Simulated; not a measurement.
Single-point calculation, with input and output: CmSi$_{2}$ (part 1 of 2)

The run: single-point calculation of CmSi$_{2}$ (I4₁/amd, 6 atoms in the cell). Method and program: DFT PBE, scalar-relativistic, plane waves, PAW, spin-polarised.

It belongs to a series of runs on one base structure; here: the same without U. Figures and captions count atoms from 1; the log counts them from 0 in places.

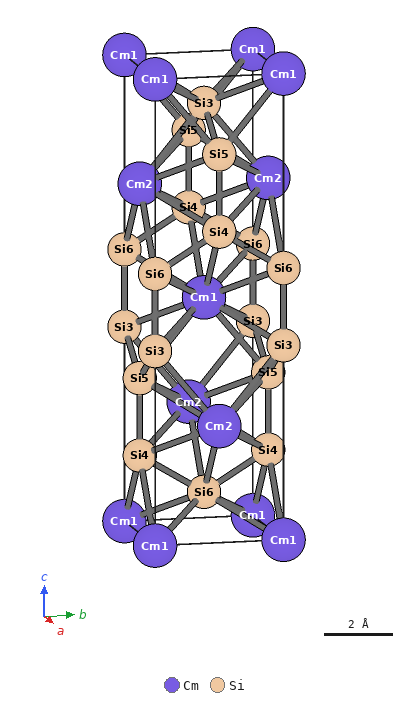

Fig. 1: The structure (ball-and-stick view of the cell 2 times as large as that of the calculation, set on its symmetry axes, seen slightly off an axis; atoms are numbered from 1 in the order of the input).

**The input**
```yaml
crystal:
  lattice:
    - [-1.9565312692, 1.9565312692, 7.0362192315]
    - [1.9565312692, -1.9565312692, 7.0362192315]
    - [1.9565312692, 1.9565312692, -7.0362192315]
  atoms:
    - { symbol: Cm, position: [0.0, 0.0, 0.0], spin: 7.0 }
    - { symbol: Cm, position: [0.75, 0.25, 0.5], spin: -7.0 }
    - { symbol: Si, position: [0.4171458765, 0.4171458765, 0.0] }
    - { symbol: Si, position: [0.1671448484, 0.6671448484, 0.5] }
    - { symbol: Si, position: [0.3328551516, 0.8328551516, 0.5] }
    - { symbol: Si, position: [0.5828541235, 0.5828541235, 0.0] }
basis:
  ecutwfc: 420
  ecutrho_ratio: 4
kpoints:
  mp_grid: { grid: [6, 6, 6] }
hamiltonian:
  xc: pbe
scf:
  occupations: { method: gaussian, width: 0.05 }
output:
  forces: true
  stress: true
  eigenvalues: true
  populations: true
  hubbard: { sites: [{ species: Cm, l: f }] }
  write_density: true
  write_potential: true
  elf: true
  volumetric_format: npy
magnetization:
  spin_polarized: true
```

Command:
```bash
dft run input.yaml --threads 8 --pin off --max-ram 12288MiB --backend cpu --events-out ev --progress --plain --runs-dir out
```

**Log**
```
basis.fft_grid_basis auto: the FFT boxes are laid along the combinations [[1, -1, 0], [0, 1, 0], [1, 0, 1]] of the cell's own vectors, 5.534, 7.561 and 3.913 Å long. The dense box has 40×54×27 points. Along the cell's own vectors, as sized, it would have 54×54×54, 2.70 times as many. Of the 8 symmetry operations that the crystal satisfies within crystal.symmetry.tolerance (time reversal apart; of a slab, those that keep its plane) the dense box along the cell's own vectors carries 8, and the one as laid loses 7 of those. basis.fft_grid_basis: typed keeps the cell's own vectors: state it where this run's energies or levels are differenced outside the engine with another run's, or held beside a run that keeps those vectors. Those combinations have planes normal to reciprocal vector 3, as the cell's own vectors have. Each planar average written beside output.write_density, output.write_potential has a row for each plane of the box: 27. The volumetric files lie along those combinations, not along the cell's own vectors: a cube or XSF file states them, and fields.json those of NumPy files.
Cm: projections on atomic orbitals take those of the free atom [Xe 4f14 5d10] 5f7 6s2 6p6 6d1 7s2, of charge +0.00 (hamiltonian.pseudopotentials.projection_atoms); the dataset's partial waves leave at most 1.5e-4 of an orbital's norm unspanned inside its sphere
Engine: dft, aarch64-unknown-linux-gnu
Pseudopotentials: kind: paw
Pseudopotential: Cm, paw, valence charge 18, recommended cutoff 420 eV (normal), Cm.paw
Pseudopotential: Si, paw, valence charge 4, recommended cutoff 420 eV (normal), Si.paw
Functional definition: PBE
  parameter kappa = 0.804
  parameter beta = 0.06672455060314922
  exchange = pbe_x(kappa = kappa, mu = beta*pi^2/3)
  correlation = pbe_c(beta = beta)
Crystal: 6 atoms, lattice volume = 107.739 Å³
Basis set: ecut = 420 eV, 2123 PW (Γ), FFT grids on a1−a2, a2, a1+a3, exchange–correlation on 80×108×54 points (8 copies of the dense FFT grid, shifted against one another)
Bands: 40, of which v1, the nominal top of the filled ones, is band 26 counted from 1 (25 counted from 0)
Symmetry: 8 space group operations
Space group: I-4m2 (ITA 119), of the structure as read, at distance tolerance 4.8e-5 Å
Magnetic group: BNS 141.558 (UNI 1218), of the structure as read, at distance tolerance 4.8e-5 Å
k-points: 30 of 216 (time reversal used)
Non-local potential: Cm, projectors of the file, l = 0: 3, l = 1: 2, l = 2: 2, l = 3: 3
Non-local potential: Si, projectors of the file, l = 0: 2, l = 1: 2, l = 2: 2
PAW form: soft (Blöchl's): semilocal exchange-correlation on the pseudo side does not see the compensation charge
PAW one-centre angular grid: Cm, 590 points (default); XC on 64 Gauss nodes
PAW one-centre angular grid: Si, 110 points (default); XC on 64 Gauss nodes
Initial density: superposition of atomic densities (chi_scale 0.1, normalization cell, long waves kept (reshape's long-wave potential 0.00 eV rms))
Starting moments: Σ|m| = 14 μB on 2 of 6 sites
Starting magnetic order: antiferromagnet; an inversion exchanges its spin sublattices: spin-degenerate at every k-point
Initial wavefunctions: pseudopotential atomic-orbital guess
Functional: x = pbe(κ = 0.804, μ = 0.2195149727645171), c = pbe(β = 0.06672455060314922)
iter 1 solved again at ethr=2.78e-3 eV; its pass at ethr=3.10e-3 eV (dr2=1.45e0 eV) is discarded
SCF iter   1: F=—  HF=-34935.173322 eV  |F-HF|=—  |Δ(HF+E_count)|=         —  Δρ=2.33e-2 (↑2.33e-2 ↓2.33e-2)  dr2=1.47e0  dr2_m=1.80e-1  M=-0.000 μB ∫|m|=13.683 μB  β_m=0.30  ethr=2.78e-3  ⟨swp⟩=1.4  Hψ=13605  notcnv=0
Mixer restart at iter 1: flushing history
preconditioner: auto → Kerker (q_TF=auto, 2.416 Å⁻¹)  [metal: Δε(μ)=0.023 eV  Ē_g=10.035 eV  σ=0.050 eV  W_gap=0.25  n_scr=24 (ndim 8)  ℏωp=24.8 eV  f_vac=0.000  D(μ)=5.59/eV (n_scr^D=50)]
spin=Collinear: Kerker preconditioning applied to the charge; magnetization (m = ρ↑ − ρ↓) channel mixes plain (no charge-response kernel on spin).
SCF iter   2: F=—  HF=-34934.957600 eV  |F-HF|=—  |Δ(HF+E_count)|=   2.16e-1  Δρ=1.51e-2 (↑1.51e-2 ↓1.51e-2)  dr2=7.00e-1  dr2_m=5.56e-2  M=-0.000 μB ∫|m|=13.752 μB  β_m=0.56  ethr=2.78e-3  ⟨swp⟩=2.0  Hψ=3214  notcnv=0
SCF iter   3: F=—  HF=-34934.736296 eV  |F-HF|=—  |Δ(HF+E_count)|=   2.21e-1  Δρ=3.07e-3 (↑3.07e-3 ↓3.07e-3)  dr2=3.56e-2  dr2_m=2.70e-4  M=-0.000 μB ∫|m|=13.856 μB  β_m=0.69  ethr=1.35e-3  ⟨swp⟩=2.9  Hψ=4476  notcnv=0  defer=344
SCF iter   4: F=—  HF=-34934.745251 eV  |F-HF|=—  |Δ(HF+E_count)|=   8.95e-3  Δρ=1.47e-3 (↑1.47e-3 ↓1.47e-3)  dr2=7.71e-3  dr2_m=3.68e-5  M=0.000 μB ∫|m|=13.857 μB  β_m=0.84  ethr=6.84e-5  ⟨swp⟩=2.2  Hψ=3720  notcnv=0  defer=344
SCF iter   5: F=—  HF=-34934.761107 eV  |F-HF|=—  |Δ(HF+E_count)|=   1.59e-2  Δρ=8.84e-4 (↑8.84e-4 ↓8.82e-4)  dr2=1.18e-3  dr2_m=5.93e-4  M=-0.000 μB ∫|m|=13.822 μB  β_m=0.92  ethr=1.48e-5  ⟨swp⟩=2.0  Hψ=4338  notcnv=0  defer=344
SCF iter   6: F=—  HF=-34934.762708 eV  |F-HF|=—  |Δ(HF+E_count)|=   1.60e-3  Δρ=2.16e-4 (↑2.08e-4 ↓2.16e-4)  dr2=3.16e-5  dr2_m=3.51e-5  M=0.000 μB ∫|m|=13.807 μB  β_m=0.91  ethr=2.28e-6  ⟨swp⟩=2.0  Hψ=3968  notcnv=0  defer=344
SCF iter   7: F=—  HF=-34934.762774 eV  |F-HF|=—  |Δ(HF+E_count)|=   6.67e-5  Δρ=4.54e-5 (↑4.54e-5 ↓4.38e-5)  dr2=2.97e-6  dr2_m=9.86e-7  M=-0.000 μB ∫|m|=13.804 μB  β_m=0.95  ethr=6.07e-8  ⟨swp⟩=2.0  Hψ=4253  notcnv=0  defer=344
SCF iter   8: F=—  HF=-34934.762777 eV  |F-HF|=—  |Δ(HF+E_count)|=   2.73e-6  Δρ=1.39e-5 (↑1.20e-5 ↓1.39e-5)  dr2=3.96e-7  dr2_m=7.46e-8  M=0.000 μB ∫|m|=13.804 μB  β_m=0.80  ethr=5.71e-9  ⟨swp⟩=2.0  Hψ=3918  notcnv=0  defer=344
SCF iter   9: F=—  HF=-34934.762777 eV  |F-HF|=—  |Δ(HF+E_count)|=   2.17e-7  Δρ=4.94e-6 (↑4.84e-6 ↓4.94e-6)  dr2=3.67e-8  dr2_m=1.49e-8  M=-0.000 μB ∫|m|=13.804 μB  β_m=0.90  ethr=7.61e-10  ⟨swp⟩=2.0  Hψ=3920  notcnv=0  defer=344
SCF iter  10: F=-34934.762777 eV  HF=-34934.762777 eV  |F-HF|=1.04e-8  |Δ(HF+E_count)|=   2.79e-8  Δρ=2.61e-6 (↑1.34e-6 ↓2.61e-6)  dr2=1.50e-8  dr2_m=2.28e-9  M=0.000 μB ∫|m|=13.804 μB  ethr=7.05e-11  ⟨swp⟩=11.0  Hψ=15644  notcnv=0
SCF 1 converged in 10 iterations: F = -34934.762777 eV  dr2 = 1.50e-8
  greatest PAW one-centre occupation: 0.994 electrons in one spin orbital (limit 2), on the Cm atom at site 0 (counted from 0), in its partial waves of l = 0
```

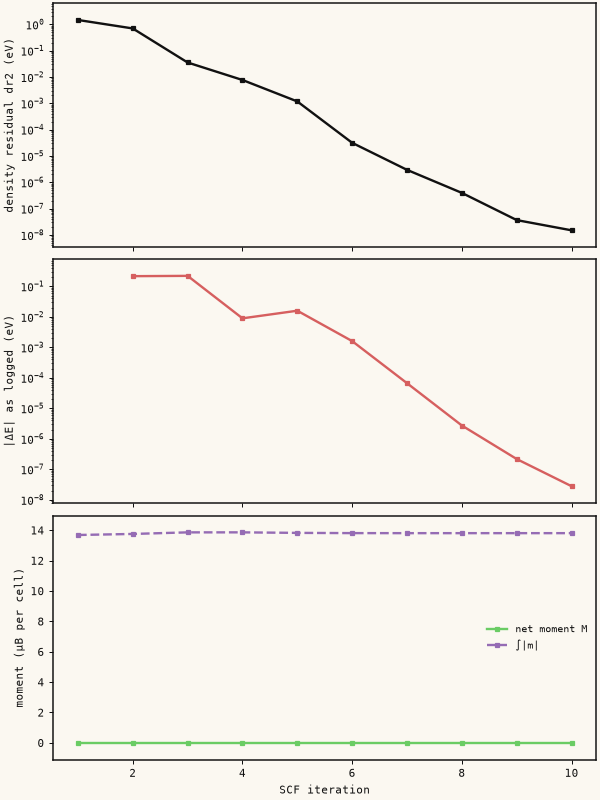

Fig. 2: Convergence of the self-consistent field: density residual dr2, size of the energy change and magnetic moment against the SCF iteration. The residual falls at every step. The net moment stays at 0.0 μB per cell.

```
WARN: an SCF from ferromagnetic starting moments (-7.00, -7.00, 0.00, 0.00, 0.00, 0.00 Bohr magnetons, atom by atom) was not made, by what the run has read of turns of its moments that order reads lower: the deck asks for what bars it, or types moments that do (magnetization.spin_polarized, in the input reference, names some of the keys), or the run goes by scf.lower_state_search: light, the default, which as a rule tries one only behind a close that has lost an order of both signs, or on which an open d or half-filled 4f shell of a PAW file has lost a moment that was set nearer to Hund's than to what is left; or, under a Hubbard U, one that names an f shell that the input leaves bare beside given moments, or a larger moment for a shell of low spin that is given one. standard, with a start from the atoms, tries one behind each close (in a relaxation, ahead of its steps or at their end). To set out from that order, type those moments (crystal.atoms[].spin; where shells were raised to Hund's moment, beside crystal.symmetry.detect: false) under scf.lower_state_search: light. The bands of the close that named these starting moments, or of the one ahead of a search that led to it (under cold or Methfessel-Paxton smearing those of the Gaussian ahead of it) read a cost of -29.35 meV for the turn to them, carried on from a small turn
SCF converged after 10 iterations
Magnetization: 0.0000 μB (26.0000 up, 26.0000 down)
Absolute magnetization: 13.8057 μB (∫|ρ↑−ρ↓|, with the PAW one-centre terms)
Spin contamination: 6.8344 ħ² per cell (⟨S²⟩ above its minimum at these occupations)
Per-site moments (μB) at R_I (Å): [(6.487672801415899, 1.238564541298746), (-6.4876707627258785, 1.238566858798808), (-0.016429122619628044, 0.9438075904046344), (0.016430861666164788, 0.9438075904046345), (0.01643086166616451, 0.9438075904046344), (-0.016429122619629692, 0.9438075904046345)]
Free energy (F): -34934.762777 eV
Harris-Foulkes:  -34934.762777 eV  (|F-HF|=1.04e-8)
Internal energy: -34934.756200 eV  (E = F + TS)
E sigma→0 (E₀):  -34934.759488 eV
Entropy (-TS):   -0.006577 eV (-1.096 meV/atom)
Fermi energy:    14.420926 eV
--- Per-component energies (eV) ---
  E_band       = 165.593726
  E_kinetic    = 897.697742
  E_local      = -3845.907196  (includes V_loc(G=0)·N_el)
  E_nonlocal   = 1658.513396
  E_hartree    = 1499.580623
  E_xc         = -583.841359
  E_vxc        = -586.281439  (∫ρ·V_xc dr)
  E_paw        = -29858.205031  (= ΣΔE_a)
  E_vpaw       = -957.596962  (= ΣTr[D̂ρ^β])
  E_aug_tail   = 0.000026  (compensation charges beyond the density's cutoff)
  E_ewald      = -4702.594401
  E_smearing   = -0.006577  (= −TS)
  E_closure    = 0.000000  (closes the sum)
  Σ components = -34934.762777   (vs F -34934.762777, Δ=0.00e0)
--- Forces (eV/Å), atoms counted from 1 ---
  atom   1  Cm     0.00000000    -0.00000000    -0.00000000
  atom   2  Cm    -0.00000000     0.00000000     0.00000000
  atom   3  Si     0.00000000     0.00000000     0.13612361
  atom   4  Si     0.00000000     0.00000000     0.13636190
  atom   5  Si    -0.00000000     0.00000000    -0.13636190
  atom   6  Si    -0.00000000    -0.00000000    -0.13612361
  max |Σ_I F_I| component: 3.47e-18 eV/Å
--- Stress (GPa, compression-positive) ---
        7.169861       0.000000       0.000000
        0.000000       7.169861      -0.000000
        0.000000       0.000000       7.766801
  P = ⅓ Tr σ = 7.3688 GPa (73.688 kbar)
--- Band table (eV; the first three rows and the last of 60) ---
  k-point 0 ↑: bands = ["-36.9263", "-33.3324", "-7.1085", "-6.9051", "-6.9051", "-4.5400", "-4.3265", "-4.3265", "1.9498", "4.8779", "5.4026", "10.7198", "10.7198", "10.8034", "11.4692", "11.5792", "11.6498", "11.6498", "11.7648", "11.7648", "11.8721", "12.1704", "12.7604", "12.7604", "13.4349", "13.6746", "14.0979", "14.8943", "14.8943", "15.4153", "15.5500", "15.8853", "15.8853", "16.2791", "16.5902", "16.6782", "17.3551", "17.3551", "17.7450", "17.7450"]
```

Run time: the PBE single point behind this (6 atoms in its input) took 7.6 s of wall time on 8 threads of Arm Neoverse V1, with a peak memory of 0.68 GiB. The host was shared with other jobs. The program was a development build.
